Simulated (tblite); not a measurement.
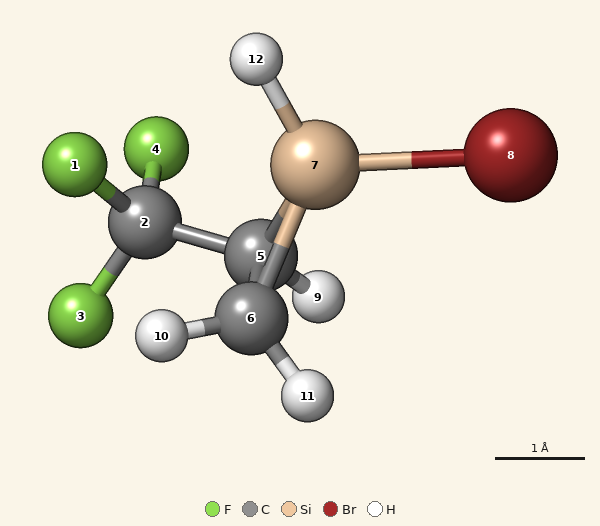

Fig. 1: The starting structure (ball-and-stick view, seen at a tilt; atoms are numbered from 1 in the order of the input).

## Molecular dynamics, with input and output: C3H4BrF3Si (part 1 of 2)

The run: molecular dynamics of C3H4BrF3Si, SMILES FC(F)(F)[C@@H]1C[Si@H]1Br. Method and program: GFN2-xTB Langevin dynamics, gas phase (tblite 0.8.0).

What the program printed
```
t/fs     T/K      E/eV
    0.0   348.7   -775.07785
   25.0   244.3   -774.56751
   50.0   362.9   -774.61631
   75.0   477.6   -774.62683
  100.0   473.9   -774.61423
  125.0   350.2   -774.29809
  150.0   306.2   -774.32558
  175.0   352.0   -774.30885
  200.0   484.0   -774.51103
  225.0   472.6   -774.47483
  250.0   494.5   -774.42717
  275.0   423.7   -774.47862
  300.0   491.7   -774.64773
  325.0   419.4   -774.39101
  350.0   559.9   -774.48505
  375.0   631.1   -774.36393
  400.0   605.6   -774.27103
  425.0   597.4   -774.47067
  450.0   620.3   -774.27149
  475.0   569.3   -774.10577
  500.0   640.6   -773.84809
  525.0   674.5   -774.09003
  550.0   677.4   -774.28042
  575.0   614.2   -774.10790
  600.0   772.6   -774.39716
  625.0   714.1   -774.27443
  650.0   672.8   -773.86733
  675.0   633.6   -774.28695
  700.0   585.4   -774.36822
  725.0   502.1   -774.09874
  750.0   791.7   -774.61696
  775.0   516.4   -774.41815
  800.0   318.4   -774.33277
  825.0   315.3   -774.47259
  850.0   292.8   -774.47438
  875.0   398.2   -774.18141
  900.0   649.3   -774.60991
  925.0   473.2   -774.44518
  950.0   559.8   -774.23476
  975.0   760.8   -774.43940
 1000.0   357.9   -774.26532
```

Trajectory as extended XYZ (Å, eV, eV/Å), 41 frames, from step=0 to step=40
```
12
Properties=species:S:1:pos:R:3:forces:R:3 step=0 time_fs=0.0 energy=-775.07785 temperature=348.7
F     1.0536   -1.4280    0.9232   -0.0003  -0.0035   0.0019
C    -0.2730   -1.3010    0.6988    0.0037   0.0055  -0.0036
F    -0.6350   -2.4022    0.0143    0.0002  -0.0024   0.0024
F    -0.8612   -1.4005    1.9046   -0.0044   0.0004   0.0025
C    -0.6007   -0.0305    0.0064    0.0047   0.0013  -0.0074
C     0.2753    0.2578   -1.2416   -0.0063  -0.0002   0.0022
Si    0.6133    1.4000    0.2037   -0.0055  -0.0002  -0.0001
Br   -0.3443    3.3826    0.0905   -0.0002  -0.0047  -0.0011
H    -1.6723    0.0869   -0.1068    0.0029   0.0000   0.0029
H     0.9728   -0.5268   -1.5014   -0.0025   0.0031  -0.0037
H    -0.2682    0.6065   -2.1100    0.0048   0.0007   0.0031
H     1.7408    1.3545    1.0924    0.0028   0.0000   0.0009
12
Properties=species:S:1:pos:R:3:forces:R:3 step=1 time_fs=25.0 energy=-774.56751 temperature=244.3
F     1.0321   -1.3654    0.9853    0.7405  -0.2410   0.6629
C    -0.2621   -1.2563    0.7831   -0.9970  -0.3800  -1.9992
F    -0.6072   -2.3386   -0.0111    0.1346  -0.3657   0.9666
F    -0.9236   -1.3575    1.9382    0.2808  -0.0232  -0.1902
C    -0.6091   -0.0860   -0.0740   -0.4110  -0.1510   0.6386
C     0.3525    0.0633   -1.3145   -1.7240   1.2192  -1.2128
Si    0.5220    1.3533    0.0565    1.4895   0.7426   0.1604
Br   -0.3145    3.3995    0.1414    0.0331  -0.2036  -0.0998
H    -1.7005   -0.0296   -0.0854    0.3104   0.1095  -0.6468
H     1.1507   -0.6357   -1.3373    0.2651  -0.6256  -0.1388
H    -0.1053    0.2242   -2.3773    0.6520  -0.3136   2.1270
H     1.8072    1.2324    0.7987   -0.7740   0.2323  -0.2678
12
Properties=species:S:1:pos:R:3:forces:R:3 step=2 time_fs=50.0 energy=-774.61631 temperature=362.9
F     1.0276   -1.3892    1.0997   -0.9269   0.8882  -0.6379
C    -0.3074   -1.2205    0.7022    1.0538  -0.9770   0.0175
F    -0.5247   -2.4129    0.0593   -0.2886   0.6101   0.1965
F    -0.9560   -1.2795    1.8577   -0.4873   0.1040   0.1186
C    -0.6424   -0.0327   -0.1650    2.0079  -1.2028   1.1665
C     0.4040    0.0140   -1.3377   -0.5596   0.2103  -0.3803
Si    0.5996    1.4146   -0.0613    0.6954  -0.8851   0.1672
Br   -0.3500    3.3785    0.1915   -0.0875   0.1504  -0.1990
H    -1.7091   -0.0568   -0.3163   -0.0403   0.2458  -0.3818
H     1.1816   -0.7738   -1.4242   -0.6959   0.5051   0.4746
H    -0.1263    0.0587   -2.2868    0.3272   0.4165  -0.0623
H     1.8933    1.4309    0.7105   -0.9983  -0.0656  -0.4795
12
Properties=species:S:1:pos:R:3:forces:R:3 step=3 time_fs=75.0 energy=-774.62683 temperature=477.6
F     0.9905   -1.2849    1.0576    0.3741  -0.8303   0.3655
C    -0.2933   -1.2674    0.6654    0.0352   0.8157   0.8151
F    -0.6103   -2.4577    0.1454    0.1436   0.2661   0.1240
F    -1.0370   -1.1354    1.8378    0.6087  -0.2576  -1.0906
C    -0.4518   -0.0669   -0.2007   -0.0940  -0.9027   0.8239
C     0.4301    0.1296   -1.4266    2.7888  -1.2585   2.0607
Si    0.7123    1.3861   -0.0757   -0.7527   1.0171   0.0190
Br   -0.3814    3.3306    0.2168    0.2844  -0.4726  -0.2438
H    -1.4842    0.0478   -0.3289   -1.4417   0.5127  -0.5284
H     1.3012   -0.5901   -1.5134   -1.0546   0.6367   0.1328
H    -0.0511    0.1981   -2.3033   -1.5057   0.4950  -2.8768
H     1.9099    1.3982    0.6648    0.6137  -0.0215   0.3985
12
Properties=species:S:1:pos:R:3:forces:R:3 step=4 time_fs=100.0 energy=-774.61423 temperature=473.9
F     0.9846   -1.3185    1.0707    0.6085   0.0002   0.1494
C    -0.2660   -1.2184    0.6087   -0.0189   0.5582  -0.2469
F    -0.5966   -2.4543    0.2393    0.0344  -0.3273  -1.1231
F    -1.0575   -1.0522    1.6785   -0.1324   0.6215   0.5354
C    -0.4218   -0.0183   -0.3131   -1.8579  -1.4244   0.8037
C     0.4986    0.2602   -1.4956    0.4674   1.2354  -0.3605
Si    0.7376    1.3908   -0.0098    0.1482   0.6855   0.2260
Br   -0.4094    3.2720    0.2447    0.1540  -0.0489  -0.1572
H    -1.5197    0.1114   -0.3884    0.5997   0.1354  -0.4214
H     1.2715   -0.4501   -1.6813    0.1728  -0.4545  -0.2301
H     0.1917    0.8181   -2.3974   -0.4581  -0.9702   0.4727
H     1.9134    1.3683    0.7853    0.2823  -0.0109   0.3521
12
Properties=species:S:1:pos:R:3:forces:R:3 step=5 time_fs=125.0 energy=-774.29809 temperature=350.2
F     0.9755   -1.3274    1.1150   -1.4021   0.3534  -0.2510
C    -0.3437   -1.2086    0.6274    1.5719   1.0686  -1.7068
F    -0.5826   -2.4711    0.1803   -0.4920   1.0211   0.5472
F    -1.1272   -0.8280    1.6509    0.3376  -0.9828  -0.3326
C    -0.4086   -0.0401   -0.4280   -0.8511  -1.0188   1.8413
C     0.6038    0.3263   -1.4843   -0.5704   1.7939  -0.6337
Si    0.7517    1.4168    0.0805    0.0534  -1.7149  -0.5238
Br   -0.4033    3.2058    0.2357   -0.7447   1.4239  -0.0654
H    -1.4400    0.1198   -0.8107    0.5757  -0.3956   0.7436
H     1.4055   -0.2796   -1.8253    0.2042  -0.5850  -0.1787
H     0.0028    0.8396   -2.3121    1.2683  -0.7843   0.7773
H     1.6420    1.3672    1.2133    0.0490  -0.1793  -0.2174
12
Properties=species:S:1:pos:R:3:forces:R:3 step=6 time_fs=150.0 energy=-774.32558 temperature=306.2
F     0.9262   -1.2779    1.1151    0.9425   0.1787  -0.0115
C    -0.2720   -1.1395    0.5541   -0.5486   1.1653  -0.3260
F    -0.6027   -2.3450    0.1634   -0.3538  -1.0131  -0.9196
F    -1.0954   -0.8723    1.5782   -0.5866   0.0041   0.8708
C    -0.4134    0.0381   -0.3896    0.0745  -2.3283   0.6723
C     0.7388    0.4000   -1.4029    0.4206  -3.0643  -0.1373
Si    0.7565    1.3100    0.1821    0.7738   2.4457   0.8753
Br   -0.4326    3.1850    0.2119    0.2951   0.1700   0.0434
H    -1.4503    0.1142   -0.7125    0.2865   0.1054   0.0531
H     1.4833   -0.4686   -1.5961   -1.2099   1.5302   0.2313
H     0.1524    0.6328   -2.2395    0.2557   0.7806  -1.4386
H     1.9624    1.2343    0.9792   -0.3498   0.0259   0.0868
12
Properties=species:S:1:pos:R:3:forces:R:3 step=7 time_fs=175.0 energy=-774.30885 temperature=352.0
F     0.9585   -1.2124    1.0937    0.6041  -0.5477   0.5986
C    -0.2390   -1.1718    0.5518   -1.8963   1.7734  -0.0270
F    -0.5668   -2.3375    0.0767    0.0685  -1.4141  -0.4209
F    -1.1974   -0.9798    1.6003    1.4001  -0.0205  -0.9772
C    -0.3408   -0.0349   -0.4277   -2.8283   0.7023   2.5532
C     0.7590    0.2530   -1.3835    0.1782   0.9230  -0.2007
Si    0.8250    1.3774    0.1644    0.6736  -0.3253   0.4409
Br   -0.4700    3.2054    0.2365    0.4433  -0.1343  -0.0987
H    -1.4604    0.2043   -0.6124    1.8632  -0.5564  -0.1486
H     1.4140   -0.5870   -1.4486    0.5738  -0.0736  -0.5259
H     0.4021    0.7118   -2.3054    0.3605  -0.4214  -0.0003
H     1.9831    1.3126    1.2164   -1.4406   0.0945  -1.1935
12
Properties=species:S:1:pos:R:3:forces:R:3 step=8 time_fs=200.0 energy=-774.51103 temperature=484.0
F     0.9370   -1.1906    1.1425    0.0252  -0.1540   0.2868
C    -0.2935   -1.1890    0.5959   -0.3232   1.7463  -1.0250
F    -0.4371   -2.3863    0.0202   -0.0528   0.0468  -0.2858
F    -1.1910   -1.1358    1.5840   -0.0277  -0.1420   0.3845
C    -0.4356    0.0720   -0.3005    2.3498  -1.8972  -0.3231
C     0.8723    0.1721   -1.2953   -1.9968   1.0261  -0.1896
Si    0.7943    1.4811    0.0616    0.5163  -1.2701   1.1302
Br   -0.4831    3.2142    0.2395   -0.2758   1.0477  -0.1631
H    -1.3576    0.1371   -0.8538   -0.1784  -0.0441   0.2317
H     1.6260   -0.5779   -1.1724    0.0235  -0.2580  -0.1387
H     0.5577    0.3731   -2.3597    0.6240  -0.2566   1.2330
H     1.6914    1.3919    1.2913   -0.6841   0.1551  -1.1409
12
Properties=species:S:1:pos:R:3:forces:R:3 step=9 time_fs=225.0 energy=-774.47483 temperature=472.6
F     0.9837   -1.2048    1.2391   -1.1156  -0.0630  -0.5048
C    -0.3007   -1.2160    0.6172    2.3382  -0.0047  -0.9165
F    -0.3562   -2.4202    0.0085    0.0813   0.1365  -0.1232
F    -1.1507   -1.2564    1.5776   -1.2595   0.0981   1.4074
C    -0.3954   -0.0344   -0.2749    3.4696   0.0936   0.2687
C     0.8376    0.1547   -1.2980    0.4431  -0.1018   1.3186
Si    0.7558    1.4868    0.0525   -2.4337  -1.1133  -2.1202
Br   -0.5116    3.2742    0.2190   -0.1386   0.3575  -0.2472
H    -1.2561    0.0672   -0.8218   -2.1365   0.1029  -0.7117
H     1.7515   -0.4817   -1.1198   -1.2581   0.3813  -0.3688
H     0.5588    0.2347   -2.3385    0.1121   0.0301   0.1073
H     1.6898    1.6201    1.0214    1.8977   0.0828   1.8906
12
Properties=species:S:1:pos:R:3:forces:R:3 step=10 time_fs=250.0 energy=-774.42717 temperature=494.5
F     1.0199   -1.1395    1.3071    0.1891  -0.6246   0.3191
C    -0.1526   -1.2308    0.6632    0.0085  -1.2140  -0.6468
F    -0.2223   -2.4689    0.0562    0.4650   0.3434   0.4107
F    -1.1279   -1.2975    1.5900    0.3154   0.4259  -0.1280
C    -0.2835   -0.1511   -0.3074    0.8126   2.1763   1.0990
C     0.7878    0.2340   -1.3595    0.7809  -1.3584   1.9796
Si    0.7347    1.4683    0.1151   -0.1906  -0.9540  -0.9853
Br   -0.5817    3.2962    0.1759    0.4804  -0.4892  -0.1018
H    -1.2951    0.0910   -0.4047   -1.4408   0.1093  -0.9048
H     1.5735   -0.5891   -1.3193   -0.7208   1.3708  -0.3400
H     0.4447    0.4423   -2.3277   -0.4359   0.0368  -1.0188
H     2.0514    1.5031    0.7038   -0.2637   0.1778   0.3171
12
Properties=species:S:1:pos:R:3:forces:R:3 step=11 time_fs=275.0 energy=-774.47862 temperature=423.7
F     1.0214   -1.1598    1.3781    1.0662   0.0740   0.3367
C    -0.0604   -1.2461    0.6315   -1.1979  -1.3215   1.7697
F    -0.0175   -2.5697    0.1715   -0.2999   1.7379  -0.1683
F    -1.1053   -1.2726    1.5991    0.8815  -0.1727  -1.1258
C    -0.2749   -0.0701   -0.2080   -1.1147  -0.2718  -0.5831
C     0.7990    0.2915   -1.3082   -2.1715  -0.1241  -0.3864
Si    0.7198    1.5113    0.0609    0.7794   1.1482   1.7076
Br   -0.6415    3.2825    0.1262    0.2924  -0.3020  -0.1840
H    -1.3665   -0.0852   -0.4602    0.9746   0.3320  -0.1657
H     1.4954   -0.4776   -1.3116    1.5037  -0.8626  -0.3120
H     0.3049    0.4316   -2.2655    0.3711   0.1332  -0.0687
H     1.8880    1.7861    1.0067   -1.0850  -0.3706  -0.8198
12
Properties=species:S:1:pos:R:3:forces:R:3 step=12 time_fs=300.0 energy=-774.64773 temperature=491.7
F     1.1745   -1.1640    1.4447   -1.4242   0.3639  -0.6327
C    -0.0434   -1.2630    0.6900    1.3279  -0.4031   2.2061
F     0.1147   -2.4740    0.1607   -0.4604   0.0341  -0.4526
F    -1.0425   -1.3675    1.6278    0.8298   0.0391  -0.6684
C    -0.2463   -0.1124   -0.1929   -1.4469  -0.8544  -0.4753
C     0.8380    0.2022   -1.2179   -0.2755   1.0029  -0.1568
Si    0.5772    1.5661    0.0863    0.7181  -1.1770   0.1361
Br   -0.6898    3.2903    0.0687   -0.7615   0.9297  -0.2254
H    -1.2465   -0.3161   -0.6791    0.8036   0.6753   0.5766
H     1.7793   -0.2540   -1.0334    0.5368  -0.6686  -0.2185
H     0.4912    0.1547   -2.2518    0.3987   0.2301   0.2899
H     1.5481    1.7402    1.1676   -0.2464  -0.1720  -0.3789
12
Properties=species:S:1:pos:R:3:forces:R:3 step=13 time_fs=325.0 energy=-774.39101 temperature=419.4
F     1.2129   -1.0679    1.5188   -0.6822  -0.4932  -0.4378
C     0.0341   -1.2781    0.8241    1.0584   0.9431  -0.9469
F     0.1389   -2.3710    0.0883    0.5426  -1.3279   0.1086
F    -0.8962   -1.4962    1.7157   -0.6467   0.0493   0.7125
C    -0.2062   -0.1608   -0.1210   -0.3720   0.2383  -1.0718
C     0.9313    0.1388   -1.2139    1.0919   0.4222   2.0636
Si    0.5391    1.4811    0.1211    1.5754   1.1597   0.4772
Br   -0.7628    3.3188    0.0038    0.3670  -0.5990  -0.1260
H    -1.2168   -0.0897   -0.5145    0.0105  -0.6895  -0.0607
H     1.9282   -0.4173   -1.2207   -1.6821   0.5834   0.4319
H     0.7221    0.4759   -2.1883   -0.8782  -0.3699  -0.9502
H     1.5667    1.6735    1.1433   -0.3847   0.0832  -0.2004
12
Properties=species:S:1:pos:R:3:forces:R:3 step=14 time_fs=350.0 energy=-774.48505 temperature=559.9
F     1.1658   -1.0038    1.5490    1.3229  -0.0940   0.4635
C     0.0723   -1.2527    0.8927   -1.1041  -0.9695  -2.5146
F     0.1870   -2.4824    0.1969    0.7268   0.7100   0.4412
F    -0.8550   -1.5619    1.7608   -0.9893   0.3140   1.0050
C    -0.2909   -0.1894   -0.0934    0.9087   1.3927   0.0923
C     0.8682    0.1544   -1.1052    0.1563  -0.3509  -0.2027
Si    0.6354    1.5398    0.0940   -0.7776   0.5824   1.9566
Br   -0.7856    3.3268   -0.0695    0.5285  -0.6817  -0.1861
H    -1.3025   -0.2655   -0.4548   -0.0342  -0.1260  -0.1432
H     1.7364   -0.4303   -0.8279    0.1868  -0.1318  -0.3398
H     0.7769    0.2285   -2.2038   -0.4018  -0.2376   0.8184
H     1.3651    1.8566    1.4177   -0.5231  -0.4076  -1.3908
12
Properties=species:S:1:pos:R:3:forces:R:3 step=15 time_fs=375.0 energy=-774.36393 temperature=631.1
F     1.1574   -0.9772    1.5338    1.5828   0.5552   2.0390
C     0.0360   -1.2759    0.9585   -1.1498   0.6329  -1.7296
F     0.3628   -2.4928    0.4048   -1.0496   0.4418  -0.1941
F    -0.9691   -1.4612    1.8372    0.5922  -0.2318  -0.0214
C    -0.2651   -0.1089    0.0045   -1.2016  -1.1176   1.2572
C     0.8336    0.1143   -1.0025   -1.8198   0.6210  -1.4153
Si    0.5604    1.5996    0.1708    0.2066  -1.6084  -0.4272
Br   -0.7572    3.2802   -0.2006   -0.2762   0.3916  -0.2088
H    -1.2442   -0.1796   -0.4849    0.1065  -0.1057   0.5780
H     1.6141   -0.5590   -0.8598    1.5119  -0.5717  -0.0127
H     0.2875   -0.0944   -1.9495    1.3316   0.8607  -0.0259
H     1.5214    1.7822    1.2091    0.1655   0.1321   0.1607
12
Properties=species:S:1:pos:R:3:forces:R:3 step=16 time_fs=400.0 energy=-774.27103 temperature=605.6
F     1.2731   -0.9329    1.7867   -1.5854  -0.1558  -1.2254
C     0.1202   -1.2596    1.0226   -0.9994   1.9406   0.6773
F     0.3676   -2.4175    0.4811    0.1757  -0.5359  -0.3108
F    -0.8935   -1.4299    1.9436    1.0031  -0.0470  -0.5174
C    -0.3529   -0.1349    0.0360    1.8438  -1.6171   2.1497
C     0.6580    0.2321   -1.0789    0.9034  -2.8953  -0.2361
Si    0.5560    1.4489    0.2321   -0.7662   3.3448   0.6589
Br   -0.7696    3.2715   -0.3246    0.4793  -0.8667   0.1794
H    -1.3498   -0.1697   -0.2619   -1.4501  -0.4808   0.0025
H     1.3747   -0.5968   -1.1941    0.0367   0.8403  -0.2178
H     0.0812    0.4028   -1.9188   -0.5035   0.3433  -2.0137
H     1.5729    2.0748    0.9502    0.8626   0.1297   0.8534
12
Properties=species:S:1:pos:R:3:forces:R:3 step=17 time_fs=425.0 energy=-774.47067 temperature=597.4
F     1.2239   -0.9471    1.9591    1.0728  -0.2304  -0.6882
C     0.2234   -1.2564    1.1223   -1.7954   1.1748   0.7871
F     0.3410   -2.4337    0.5559    1.0069  -0.4865  -0.5040
F    -0.7724   -1.4508    2.0224   -0.8227  -0.1404   0.3758
C    -0.2242   -0.1299    0.2363   -0.2462   0.2761  -0.4876
C     0.4455    0.1813   -1.1057    2.8649   0.5495   1.8410
Si    0.5761    1.5954    0.2145   -1.6934  -1.0742  -1.9563
Br   -0.7890    3.2390   -0.4424    0.2270  -0.2045   0.3410
H    -1.3007   -0.1402    0.0760   -0.0016  -0.3729   0.3869
H     1.4185   -0.3071   -1.3398   -1.0702   0.0637   0.1043
H    -0.1731    0.3561   -1.9159   -0.9394  -0.0483  -1.3388
H     1.5918    1.7567    1.1216    1.3973   0.4930   1.1388
12
Properties=species:S:1:pos:R:3:forces:R:3 step=18 time_fs=450.0 energy=-774.27149 temperature=620.3
F     1.2707   -1.0180    1.9695    1.5019   0.6073   1.4458
C     0.1769   -1.2103    1.3292   -1.6106   0.5682  -3.0433
F     0.4702   -2.3131    0.5389   -0.7892   0.1705   0.7934
F    -0.8448   -1.4485    2.1963    0.9377  -0.4037  -0.4489
C    -0.2795   -0.0587    0.3827   -0.4009  -0.6221  -0.5351
C     0.4368    0.1800   -1.1087   -2.5283   1.3450   1.4184
Si    0.5591    1.6153    0.1289   -0.6542  -1.1807  -0.7238
Br   -0.7876    3.1985   -0.5047   -0.5985   0.5757  -0.1177
H    -1.3964   -0.1832    0.3794    0.9942   0.4558  -0.3603
H     1.2996   -0.3861   -1.2006    0.9995  -1.1401  -0.6146
H    -0.2715    0.3030   -2.0103    1.2298  -0.6092   1.5670
H     1.5935    2.2542    0.8165    0.9187   0.2333   0.6191
12
Properties=species:S:1:pos:R:3:forces:R:3 step=19 time_fs=475.0 energy=-774.10577 temperature=569.3
F     1.2941   -0.9506    2.0742   -0.9196   0.6898  -1.0638
C     0.0906   -1.1300    1.3104    2.5950  -1.0186   0.0840
F     0.4425   -2.2189    0.5649   -0.0154  -0.0556  -0.0365
F    -0.7059   -1.5862    2.2139   -1.6132  -0.1907   1.0651
C    -0.3936   -0.0612    0.4427    1.5018   1.4491  -0.4929
C     0.4711   -0.0084   -0.9183   -4.4859   3.8760  -0.5932
Si    0.5908    1.6331    0.0953   -0.1423  -1.9322   0.1097
Br   -0.8065    3.2064   -0.5682   -0.0075   0.0224   0.0257
H    -1.4843   -0.0238    0.5126    0.3454  -0.1331  -0.6823
H     1.3017   -0.5845   -1.0798    1.1300  -1.4978  -0.2394
H    -0.2734    0.2103   -1.8629    1.9355  -1.0471   1.9539
H     1.7156    2.1638    0.8481   -0.3237  -0.1624  -0.1304
12
Properties=species:S:1:pos:R:3:forces:R:3 step=20 time_fs=500.0 energy=-773.84809 temperature=640.6
F     1.2918   -0.7895    2.0834   -1.8415  -1.1938  -0.8518
C     0.0848   -1.1890    1.3242    1.6404  -0.3561   1.3678
F     0.4470   -2.2239    0.5447    0.3714   0.2517   0.3946
F    -0.8102   -1.7519    2.1760    0.8149   1.0093  -0.2470
C    -0.3275   -0.0208    0.5539    3.7340   0.1623  -0.7656
C     0.4210    0.0466   -0.8452    3.3716  -0.5696   0.9174
Si    0.5944    1.6129    0.1646    0.4528   0.3187   0.7621
Br   -0.7916    3.2164   -0.6163    0.4008  -0.3638   0.3843
H    -1.3076   -0.0393    0.4126   -4.1923   0.0606  -0.5570
H     1.5371   -0.5319   -0.9820   -3.2794   1.1105   0.5200
H    -0.2106   -0.0969   -1.6702   -0.3570  -0.1249  -0.9765
H     1.7521    2.0310    1.0711   -1.1156  -0.3049  -0.9484
```

The tblite run behind this (12 atoms in its input) took 55 s on one thread (processor not recorded).
